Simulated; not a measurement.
# HfN/SiC/TaN: the effect of an inserted layer, part 3 of 8

What does a monolayer at the interface do to tunnelling in HfN/SiC/TaN? The lower electrode is HfN rock salt(111), the upper one TaN rock salt(111); the barrier is SiC zinc blende(111) (whole bilayers). In the first transport cell, after relaxation, the nearest pair of electrode and barrier is N–C at 3.35 Å, at a slant, too long for a bond, at the lower face and Ta–Si at 2.97 Å, at a slant, at the upper one. A gap without bonds adds to the barrier. Added layers are forced onto the same net, whatever their own spacing. All share a net of side 3.15 Å, which strains the lower electrode by -1.7 %, the upper one by +0.8 % and the barrier by +1.7 %, against typed lattice constants near PBE's. The first steps treat the bulk electrodes alone.

PBE DFT, plane waves, PAW files (the session's first sound run).

So far: Starting point; Layer spacing of the electrode, electrode HfN rock salt(111); The strained electrode, electrode TaN rock salt(111).

## Step 4: Relaxation, 14 atoms

System of this step: HfN/SiC/TaN. The cell holds 14 atoms: 2 Hf, 4 N, 3 C, 3 Si and 2 Ta. Cell: a = 3.150 Å, b = 3.150 Å, c = 32.705 Å, α = 90.0°, β = 90.0°, γ = 120.0°. Vacuum lies along c.

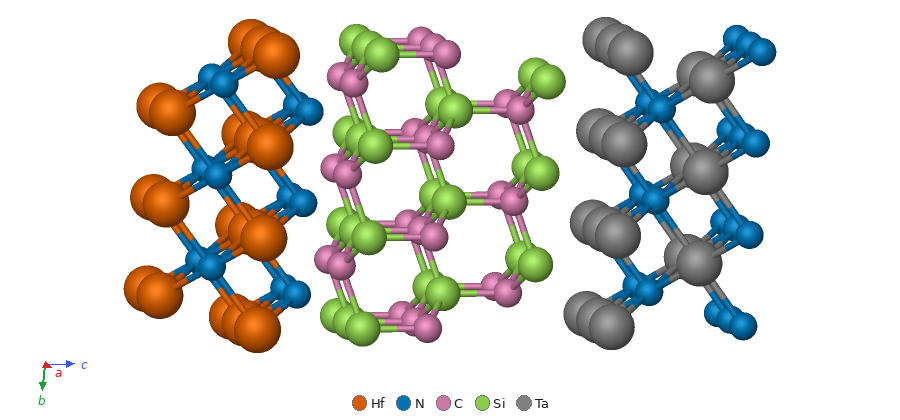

The cell of this step (hafnium orange, nitrogen blue, carbon pink, silicon green, tantalum grey). Bonds to atoms that aren't drawn are left out. 2×3×1 cells are drawn. Some periodic images of atoms are drawn too.

The starting distances are typed guesses, too rough for a quantity that is exponential in distance. A short slab in vacuum serves: only the barrier and the layers next to it are taken over, and later cells can add or drop layers in the barrier's middle. The dipole correction removes the field that unlike faces would set up across the vacuum.

Input file input.yaml:

```yaml
crystal:
  lattice:
    - [3.15, 0.0, 0.0]
    - [-1.575, 2.7279800219, 0.0]
    - [0.0, 0.0, 32.7045291067]
  atoms:
    - { symbol: Hf, position: [0.33333333, 0.66666667, 0.2446144378] }
    - { symbol: "N", position: [0.66666667, 0.33333333, 0.2850644845] }
    - { symbol: Hf, position: [0.0, 0.0, 0.3255145313] }
    - { symbol: "N", position: [0.33333333, 0.66666667, 0.365964578] }
    - { symbol: C, position: [0.66666667, 0.33333333, 0.3995990632] }
    - { symbol: Si, position: [0.0, 0.0, 0.4186986743] }
    - { symbol: C, position: [0.0, 0.0, 0.4759975074] }
    - { symbol: Si, position: [0.33333333, 0.66666667, 0.4950971185] }
    - { symbol: C, position: [0.33333333, 0.66666667, 0.5523959517] }
    - { symbol: Si, position: [0.66666667, 0.33333333, 0.5714955627] }
    - { symbol: Ta, position: [0.0, 0.0, 0.6389872362] }
    - { symbol: "N", position: [0.33333333, 0.66666667, 0.6777866782] }
    - { symbol: Ta, position: [0.66666667, 0.33333333, 0.7165861202] }
    - { symbol: "N", position: [0.0, 0.0, 0.7553855622] }
kpoints:
  mp_grid: { grid: [8, 8, 1] }
scf:
  occupations: { method: fermi_dirac, width: 0.1 }
  max_iter: 150
hamiltonian:
  xc: pbe
efield:
  axis: 3
  dipole_correction: true
relax:
  f_tol: 0.04
  max_steps: 60
output:
  forces: true
```

Command:

```console
$ dft run input.yaml --threads 4 --pin off --max-ram 10240MiB --backend cpu --events-out ev --progress --plain --runs-dir out
```

Numbers of over 12 decimals in the logs are rounded to 6 here.

What it wrote:

```text
[...]
Crystal: 14 atoms, lattice volume = 281.035 Å³
Basis set: ecut = 420 eV, 5437 PW (Γ), exchange–correlation on 48×48×450 points (8 copies of the dense FFT grid, shifted against one another)
Bands: 75, of which v1, the nominal top of the filled ones, is band 61 counted from 1 (60 counted from 0)
Symmetry: 6 space group operations
[...]
k-points: 10 of 64 (time reversal used)
[...]
SCF iter   1: F=—  HF=-55503.766057 eV  |F-HF|=—  |Δ(HF+E_count)|=         —  Δρ=1.38e-2  dr2=6.44e0  ethr=1.77e-3  p=-0.070 e·Å  D=-4.50e-2 V/Å  ΔV_dip=1.47 eV  dr2_dipole=6.57e-2  V_vac-E_F(+/−)=6.73/5.26 eV  ⟨swp⟩=8.1  Hψ=3727  notcnv=0  defer=5
efield: sawtooth ramp at fractional position 0.9500 (placed from the atoms, in the widest stretch of the axis that holds none; the zero of the levels goes with the place), width 0.1000; the density the first Hamiltonian is built on has a dipole p = -0.070 e·Å; the dipole correction subtracts the counter field D = -4.50e-2 V/Å, which shifts the + side's vacuum level by +1.47 eV against the − side's; the planar-averaged density in the ramp window peaks in size at 1.9e-4 e/Å³
[...]
SCF iter   2: F=—  HF=-55503.550685 eV  |F-HF|=—  |Δ(HF+E_count)|=   2.15e-1  Δρ=8.11e-3  dr2=1.42e0  ethr=1.77e-3  p=-0.147 e·Å  D=-9.49e-2 V/Å  ΔV_dip=3.10 eV  dr2_dipole=1.83e-1  V_vac-E_F(+/−)=7.73/4.63 eV  ⟨swp⟩=2.9  Hψ=1094  notcnv=0  defer=10
[...]
SCF iter   7: F=-55503.506937 eV  HF=-55503.506963 eV  |F-HF|=2.60e-5  |Δ(HF+E_count)|=   9.52e-6  Δρ=4.59e-5  dr2=2.61e-5  ethr=3.28e-8  p=-0.142 e·Å  D=-9.11e-2 V/Å  ΔV_dip=2.98 eV  dr2_dipole=5.17e-6  V_vac-E_F(+/−)=7.56/4.58 eV  ⟨swp⟩=4.9  Hψ=3452  notcnv=0
SCF 1 converged in 7 iterations: F = -55503.506937 eV  dr2 = 2.61e-5
[...]
relax step   1: F+E_penalty+E_count = -55503.50693740 eV  Δ(F+E_penalty+E_count) = +0.000e0 eV  max|allowed force component| = 5.855e0 eV/Å  Δτ_max = 0.0000 Å  (7 SCF iters, dr2 threshold 4.00e-5 eV, accepted)
[...]
SCF iter   1: F=—  HF=-55506.432446 eV  |F-HF|=—  |Δ(HF+E_count)|=         —  Δρ=1.91e-2  dr2=4.57e0  ethr=3.10e-3  p=-0.142 e·Å  D=-9.11e-2 V/Å  ΔV_dip=2.98 eV  dr2_dipole=3.28e0  V_vac-E_F(+/−)=7.57/4.59 eV  ⟨swp⟩=6.5  Hψ=2203  notcnv=0  defer=8
efield: sawtooth ramp at fractional position 0.9500 (handed on by an earlier solve), width 0.1000; the density the first Hamiltonian is built on has a dipole p = -0.142 e·Å; the dipole correction subtracts the counter field D = -9.11e-2 V/Å, which shifts the + side's vacuum level by +2.98 eV against the − side's; the planar-averaged density in the ramp window peaks in size at 7.4e-6 e/Å³
[...]
SCF iter   2: F=—  HF=-55506.247717 eV  |F-HF|=—  |Δ(HF+E_count)|=   1.85e-1  Δρ=1.45e-2  dr2=6.85e-1  ethr=3.10e-3  p=-0.040 e·Å  D=-2.59e-2 V/Å  ΔV_dip=0.85 eV  dr2_dipole=2.85e-2  V_vac-E_F(+/−)=5.45/4.60 eV  ⟨swp⟩=3.2  Hψ=1456  notcnv=0  defer=15
[...]
SCF iter   7: F=-55506.074269 eV  HF=-55506.074289 eV  |F-HF|=1.99e-5  |Δ(HF+E_count)|=   1.06e-5  Δρ=5.01e-5  dr2=2.33e-5  ethr=8.20e-8  p=-0.073 e·Å  D=-4.73e-2 V/Å  ΔV_dip=1.55 eV  dr2_dipole=2.46e-7  V_vac-E_F(+/−)=6.17/4.62 eV  ⟨swp⟩=4.0  Hψ=3129  notcnv=0
SCF 2 converged in 7 iterations: F = -55506.074269 eV  dr2 = 2.33e-5
relax step   2: F+E_penalty+E_count = -55506.07426940 eV  Δ(F+E_penalty+E_count) = -2.567e0 eV  max|allowed force component| = 3.605e0 eV/Å  Δτ_max = 0.1957 Å  (7 SCF iters, dr2 threshold 1.00e-4 eV, accepted)
[...]
SCF iter   6: F=-55507.000150 eV  HF=-55507.000166 eV  |F-HF|=1.60e-5  |Δ(HF+E_count)|=   6.93e-6  Δρ=8.16e-5  dr2=3.59e-5  ethr=8.20e-8  p=-0.047 e·Å  D=-3.02e-2 V/Å  ΔV_dip=0.99 eV  dr2_dipole=7.96e-9  V_vac-E_F(+/−)=5.63/4.64 eV  ⟨swp⟩=4.1  Hψ=3441  notcnv=0
SCF 3 converged in 6 iterations: F = -55507.000150 eV  dr2 = 3.59e-5
relax step   3: F+E_penalty+E_count = -55507.00015025 eV  Δ(F+E_penalty+E_count) = -9.259e-1 eV  max|allowed force component| = 1.172e0 eV/Å  Δτ_max = 0.1916 Å  (6 SCF iters, dr2 threshold 1.00e-4 eV, accepted)
[... from here on, the SCF cycles and remarks between the steps are left out ...]
relax step   4: F+E_penalty+E_count = -55507.39036716 eV  Δ(F+E_penalty+E_count) = -3.902e-1 eV  max|allowed force component| = 6.292e-1 eV/Å  Δτ_max = 0.1945 Å  (7 SCF iters, dr2 threshold 1.00e-4 eV, accepted)
relax step   5: F+E_penalty+E_count = -55507.63800344 eV  Δ(F+E_penalty+E_count) = -2.476e-1 eV  max|allowed force component| = 3.134e-1 eV/Å  Δτ_max = 0.1963 Å  (8 SCF iters, dr2 threshold 4.18e-5 eV, accepted)
relax step   6: F+E_penalty+E_count = -55507.74213449 eV  Δ(F+E_penalty+E_count) = -1.041e-1 eV  max|allowed force component| = 4.554e-1 eV/Å  Δτ_max = 0.2000 Å  (8 SCF iters, dr2 threshold 2.44e-5 eV, accepted)
relax step   7: F+E_penalty+E_count = -55507.75829123 eV  Δ(F+E_penalty+E_count) = -1.616e-2 eV  max|allowed force component| = 1.065e0 eV/Å  Δτ_max = 0.1972 Å  (8 SCF iters, dr2 threshold 5.15e-5 eV, accepted)
relax step   8: F+E_penalty+E_count = -55507.81376913 eV  Δ(F+E_penalty+E_count) = -5.548e-2 eV  max|allowed force component| = 3.260e-1 eV/Å  Δτ_max = 0.1922 Å  (8 SCF iters, dr2 threshold 1.00e-4 eV, accepted)
relax step   9: F+E_penalty+E_count = -55507.82209099 eV  Δ(F+E_penalty+E_count) = -8.322e-3 eV  max|allowed force component| = 2.549e-1 eV/Å  Δτ_max = 0.0610 Å  (8 SCF iters, dr2 threshold 9.96e-6 eV, accepted)
relax step  10: F+E_penalty+E_count = -55507.82572829 eV  Δ(F+E_penalty+E_count) = -3.637e-3 eV  max|allowed force component| = 1.208e-1 eV/Å  Δτ_max = 0.0169 Å  (7 SCF iters, dr2 threshold 6.09e-6 eV, accepted)
relax step  11: F+E_penalty+E_count = -55507.82750878 eV  Δ(F+E_penalty+E_count) = -1.780e-3 eV  max|allowed force component| = 3.170e-2 eV/Å  Δτ_max = 0.0357 Å  (8 SCF iters, dr2 threshold 3.28e-6 eV, accepted)
[...]
SCF iter   4: F=-55507.827510 eV  HF=-55507.827511 eV  |F-HF|=4.07e-8  |Δ(HF+E_count)|=   6.00e-9  Δρ=2.08e-6  dr2=4.84e-8  ethr=8.20e-11  p=-0.045 e·Å  D=-2.89e-2 V/Å  ΔV_dip=0.95 eV  dr2_dipole=8.28e-9  V_vac-E_F(+/−)=5.76/4.82 eV  ⟨swp⟩=3.1  Hψ=2712  notcnv=0
[...]
SCF 12 converged in 4 iterations: F = -55507.827510 eV  dr2 = 4.84e-8
relax step  12: F+E_penalty+E_count = -55507.82751049 eV  Δ(F+E_penalty+E_count) = -1.712e-6 eV  max|allowed force component| = 3.150e-2 eV/Å  Δτ_max = 0.0000 Å  (4 SCF iters, accepted)
SCF converged after 4 iterations
Free energy (F): -55507.827510 eV
[...]
Internal energy: -55507.534525 eV  (E = F + TS)
E sigma→0 (E₀):  -55507.681018 eV
Entropy (-TS):   -0.292985 eV (-20.928 meV/atom)
Fermi energy:    6.759490 eV
Dipole field:    D = -0.028801 V/Å  (p = -0.044730 e·Å, saw-weighted, corrected)
Work function:   Φ+ = 5.7600 eV   Φ− = 4.8177 eV
Levels:          The Fermi level and band energies are counted from a zero that moves with the ramp; work functions are not
Vacuum region:   at the solve's end the planar-averaged density reaches 4.16e-5 e/Å³ inside the ramp window [0.9130, 0.0741] (bound 1e-5 e/Å³)
[...]
--- Forces (eV/Å), atoms counted from 1 ---
  atom   1  Hf    -0.00000000     0.00000000     0.01235435
  atom   2  N      0.00000000    -0.00000000    -0.03149719
  atom   3  Hf    -0.00000000     0.00000000    -0.00013705
  atom   4  N      0.00000000    -0.00000000     0.00602100
  atom   5  C     -0.00000000     0.00000000     0.00369299
  atom   6  Si     0.00000000    -0.00000000     0.01298058
  atom   7  C     -0.00000000     0.00000000    -0.01766086
  atom   8  Si     0.00000000    -0.00000000     0.01139089
  atom   9  C     -0.00000000     0.00000000     0.00195529
  atom  10  Si     0.00000000    -0.00000000    -0.00618417
  atom  11  Ta    -0.00000000     0.00000000     0.02179638
  atom  12  N      0.00000000    -0.00000000    -0.02234549
  atom  13  Ta    -0.00000000     0.00000000     0.00211744
  atom  14  N     -0.00000000     0.00000000     0.00548895
  max |Σ_I F_I| component: 2.69e-5 eV/Å
--- Relaxed structure (12 steps of the walk, 12 accepted, 0 SCFs on fresh bases) ---
  F+E_penalty+E_count = -55507.82751049 eV   max|allowed force component| = 3.150e-2 eV/Å
  atoms:
    - { symbol: Hf, position: [0.333333, 0.666667, 0.215780] }
    - { symbol: N, position: [0.666667, 0.333333, 0.252779] }
    - { symbol: Hf, position: [7.930164505923234e-18, -1.3028127166244781e-17, 0.302091] }
    - { symbol: N, position: [0.333333, 0.666667, 0.329100] }
    - { symbol: C, position: [0.666667, 0.333333, 0.415167] }
    - { symbol: Si, position: [7.930164505921331e-18, -1.3028127166248193e-17, 0.425402] }
    - { symbol: C, position: [7.9301645059214e-18, -1.3028127166248086e-17, 0.486787] }
    - { symbol: Si, position: [0.333333, 0.666667, 0.504191] }
    - { symbol: C, position: [0.333333, 0.666667, 0.563107] }
    - { symbol: Si, position: [0.666667, 0.333333, 0.583874] }
    - { symbol: Ta, position: [7.9301645059214e-18, -1.302812716624813e-17, 0.655515] }
    - { symbol: N, position: [0.333333, 0.666667, 0.693144] }
    - { symbol: Ta, position: [0.666667, 0.333333, 0.734394] }
    - { symbol: N, position: [7.930164505921394e-18, -1.3028127166248134e-17, 0.761856] }
```

It took 58 s on 4 threads of Arm Neoverse V1, shared host; peak memory 0.87 GiB.

Step by step:

```
step  energy less that of the first step (eV)  largest force component (eV/Å)
   1                                   0.0000                          5.8550
   2                                  -2.5673                          3.6051
   3                                  -3.4932                          1.1717
   4                                  -3.8834                          0.6292
   5                                  -4.1311                          0.3134
   6                                  -4.2352                          0.4554
   7                                  -4.2514                          1.0651
   8                                  -4.3068                          0.3260
   9                                  -4.3152                          0.2549
  10                                  -4.3188                          0.1208
  11                                  -4.3206                          0.0317
  12                                  -4.3206                          0.0315
```

Forces are held to the 6 operations that the run works with; a distortion that breaks them can't arise in this run.

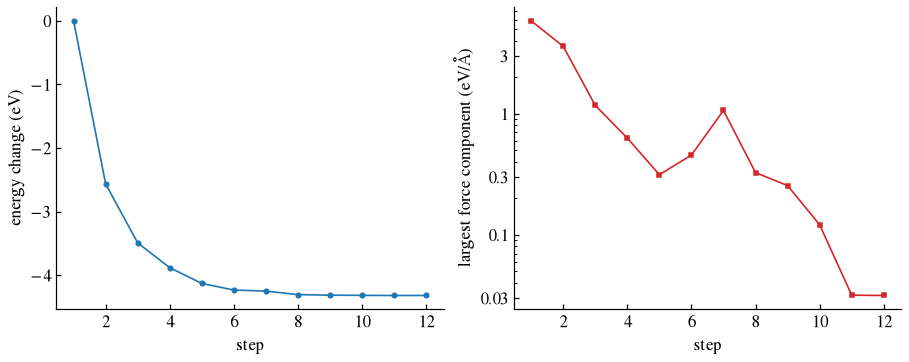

Energy and largest force along the relaxation.

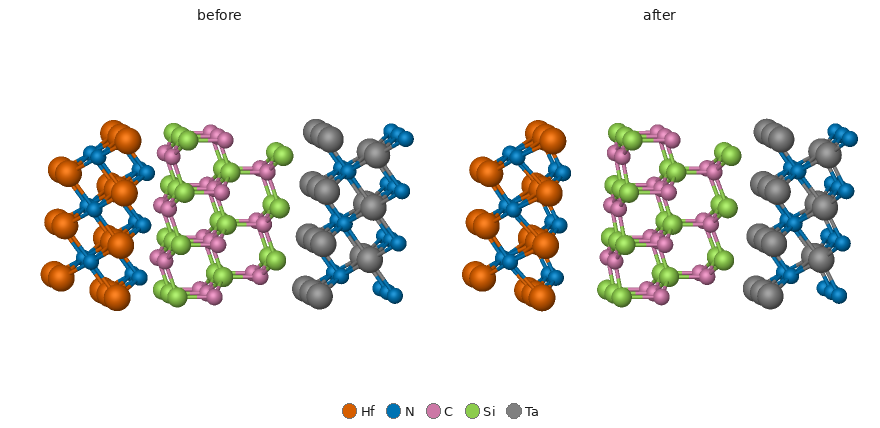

The structure before and after the relaxation, drawn at the same scale. Bonds to atoms that aren't drawn are left out.

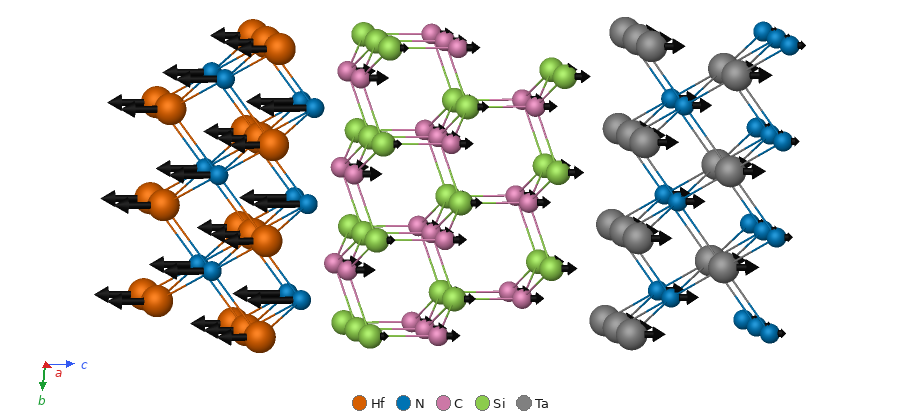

Displacements in the relaxation, scaled; the longest in the cell stands for 1.21 Å. Bonds to atoms that aren't drawn are left out. 2×3×1 cells are drawn. Some periodic images of atoms are drawn too.

The atoms that moved most (Å):

```
atom     dx     dy      dz  length
  N4  0.000  0.000  -1.206   1.206
  N2  0.000  0.000  -1.056   1.056
 Hf1  0.000  0.000  -0.943   0.943
 Hf3  0.000  0.000  -0.766   0.766
Ta13  0.000  0.000   0.582   0.582
Ta11  0.000  0.000   0.541   0.541
  C5  0.000  0.000   0.509   0.509
 N12  0.000  0.000   0.502   0.502
```

Final coordinates:

```cif
data_structure
_symmetry_space_group_name_H-M 'P 1'
_symmetry_Int_Tables_number 1
_cell_length_a 3.1500
_cell_length_b 3.1500
_cell_length_c 32.7045
_cell_angle_alpha 90.000
_cell_angle_beta 90.000
_cell_angle_gamma 120.000
_cell_volume 281.03
loop_
_atom_site_label
_atom_site_type_symbol
_atom_site_fract_x
_atom_site_fract_y
_atom_site_fract_z
_atom_site_occupancy
Hf1 Hf 0.33333 0.66667 0.21578 1
N2 N 0.66667 0.33333 0.25278 1
Hf3 Hf 0.00000 0.00000 0.30209 1
N4 N 0.33333 0.66667 0.32910 1
C5 C 0.66667 0.33333 0.41517 1
Si6 Si 0.00000 0.00000 0.42540 1
C7 C 0.00000 0.00000 0.48679 1
Si8 Si 0.33333 0.66667 0.50419 1
C9 C 0.33333 0.66667 0.56311 1
Si10 Si 0.66667 0.33333 0.58387 1
Ta11 Ta 0.00000 0.00000 0.65552 1
N12 N 0.33333 0.66667 0.69314 1
Ta13 Ta 0.66667 0.33333 0.73439 1
N14 N 0.00000 0.00000 0.76186 1
```

This step gave:

| Item | Value |
| --- | --- |
| free energy | -55507.8275 eV |
| Fermi energy | 6.759 eV |

The largest force component on a free atom ends at 0.031 eV/Å. At one or more of this run's solves the program warned of density in the dipole ramp over its bound, where dipole, forces and levels can be off.

(Continued in part 4 of 8.)

[Logs are printed without paths, hosts, clocks, repeated set-up lines and the standing remarks that a program may print on its own settings, such as how far it seeks lower states.]

[Hosts, paths, dates, database ids (printed as entryN), source tags and the programs' standing remarks are cut or masked in the printed files.]
